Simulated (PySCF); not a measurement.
Run report: C4H7N3S, excited-state calculation

The run: excited-state calculation of C4H7N3S, SMILES CSc1cnn(C)n1. Method and program: TDDFT PBE0/def2-SVPD, vertical, IEF-PCM acetone (non-equilibrium linear response), core orbitals frozen in the response (PySCF 2.14.0).

The geometry comes from this level: PBE0-D3(BJ)/def2-SVP. It belongs to a series of runs on one base structure; here: solvent acetone.

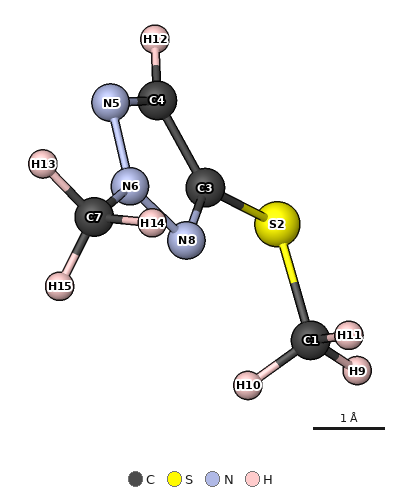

*The structure (ball-and-stick view, seen at a tilt; atoms are numbered from 1 in the order of the input).*

Bond lengths as drawn: C–C 1.41 Å, C–H 1.09 to 1.10 Å, C–N 1.33 to 1.44 Å, C–S 1.75 to 1.80 Å and N–N 1.31 to 1.32 Å.

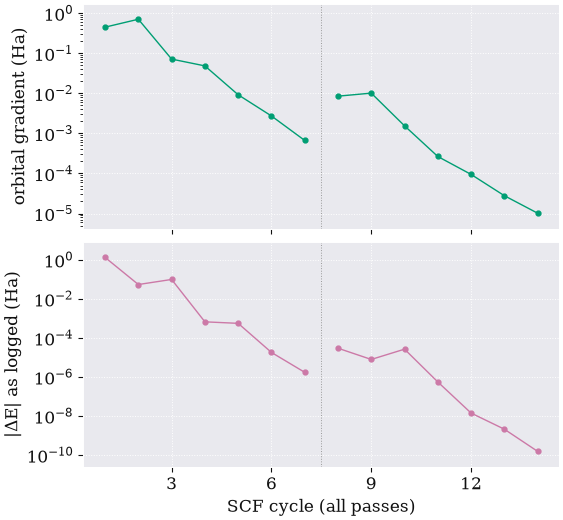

*Convergence of the self-consistent field: orbital gradient and size of the energy change against the SCF cycle. The dotted line marks the change from a coarse to the final integration grid.*

The first 7 cycles use a coarse grid, the final grid takes over at cycle 8, and the field converges after 14 cycles in all.

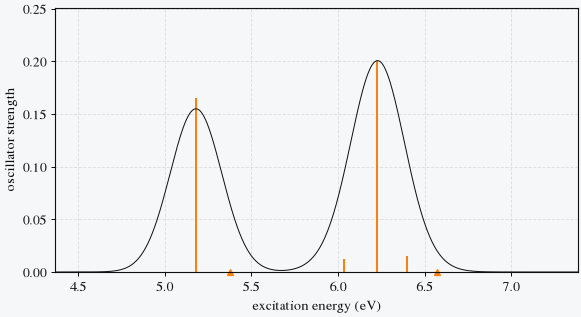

*Computed excitations as sticks (degenerate states added up, dark ones marked on the axis), with a Gaussian envelope of 0.35 eV full width at half maximum, scaled to the tallest.*

Of the 6 states the lowest lies at 5.18 eV (f = 0.165); the strongest line is at 6.23 eV, or 199 nm (f = 0.201).

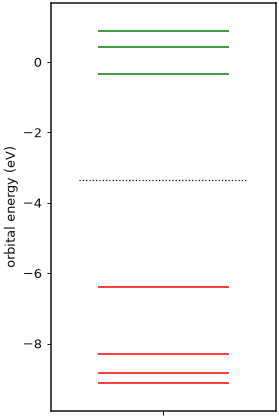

*Orbital energies near the frontier; the dotted line parts filled from empty levels, and levels within 0.02 eV of each other stand side by side.*

Highest filled −6.38 eV, lowest empty −0.33 eV, 6.05 eV apart.

These pictures come from the run below.

The input:
```
{"job": {"kind": "uv", "xc": "PBE0", "basis": "def2-SVPD", "solvent": "acetone", "nstates": 6, "ntriplets": 0}, "charge": 0, "multiplicity": 1}
C     -2.730215     0.593794    -0.317397
S     -2.274833    -1.057176     0.244877
C     -0.540776    -0.876365     0.327675
C      0.414189    -1.838679     0.722970
N      1.615926    -1.281942     0.632524
N      1.380030    -0.063904     0.206761
C      2.428726     0.898350    -0.000918
N      0.109191     0.239890     0.008317
H     -3.824960     0.594974    -0.404275
H     -2.278070     0.812553    -1.294093
H     -2.412470     1.355034     0.407762
H      0.279948    -2.866589     1.050686
H      3.383851     0.374052     0.109414
H      2.360974     1.708452     0.740125
H      2.347438     1.326331    -1.009260
```

The first line tells a small driver script what to run in PySCF; the rest is the geometry in Å.

Run as:
```bash
OMP_NUM_THREADS=1 python <driver script> task.json out
```

What the program printed:
```
coarse grid: 13496 points
cycle   1  E = -718.1022010913  dE =  1.329e+00  |g| = 4.486e-01  |ddm| = 6.377e+00
cycle   2  E = -718.0478886748  dE =  5.431e-02  |g| = 7.067e-01  |ddm| = 1.632e+00
cycle   3  E = -718.1467084474  dE = -9.882e-02  |g| = 7.155e-02  |ddm| = 8.871e-01
cycle   4  E = -718.1473744730  dE = -6.660e-04  |g| = 4.842e-02  |ddm| = 2.295e-01
cycle   5  E = -718.1479317859  dE = -5.573e-04  |g| = 9.212e-03  |ddm| = 8.729e-02
cycle   6  E = -718.1479498026  dE = -1.802e-05  |g| = 2.726e-03  |ddm| = 1.601e-02
cycle   7  E = -718.1479515272  dE = -1.725e-06  |g| = 6.682e-04  |ddm| = 5.995e-03
final grid: 127160 points
cycle   8  E = -718.2197196223  dE = -2.959e-05  |g| = 8.503e-03  |ddm| = 1.064e-01
cycle   9  E = -718.2197117460  dE =  7.876e-06  |g| = 1.013e-02  |ddm| = 3.441e-02
cycle  10  E = -718.2197382205  dE = -2.647e-05  |g| = 1.547e-03  |ddm| = 1.859e-02
cycle  11  E = -718.2197387751  dE = -5.546e-07  |g| = 2.655e-04  |ddm| = 2.309e-03
cycle  12  E = -718.2197387892  dE = -1.410e-08  |g| = 9.482e-05  |ddm| = 5.132e-04
cycle  13  E = -718.2197387913  dE = -2.100e-09  |g| = 2.792e-05  |ddm| = 1.789e-04
cycle  14  E = -718.2197387915  dE = -1.537e-10  |g| = 1.021e-05  |ddm| = 8.163e-05
converged SCF energy = -718.2197387915

Static polarisability (au): isotropic 122.051, principal 84.486 127.460 154.207

Singlet excitations
state   eV       nm        f      main configurations
  1   5.1808    239.3   0.16491   H->L 0.98
  2   5.3796    230.5   0.00007   H->L+1 0.92
  3   6.0327    205.5   0.01223   H->L+2 0.90
  4   6.2273    199.1   0.20068   H->L+3 0.97
  5   6.3991    193.8   0.01506   H->L+4 0.91
  6   6.5738    188.6   0.00018   H-2->L 0.99
```

Summary:

| quantity | value |
| --- | --- |
| outcome | converged |
| total energy | −718.219739 hartree |
| HOMO | −6.38 eV |
| LUMO | −0.33 eV |
| dipole moment | 2.41 D |
| mean polarisability | 122.05 a.u. |
| lowest excitation | 5.18 eV |
| hardware | 1 CPU thread, shared host |
| wall time | 29 s |
| peak memory | 1 GiB |

Hardware: one thread of Arm Neoverse V2. The machine was shared with other jobs.
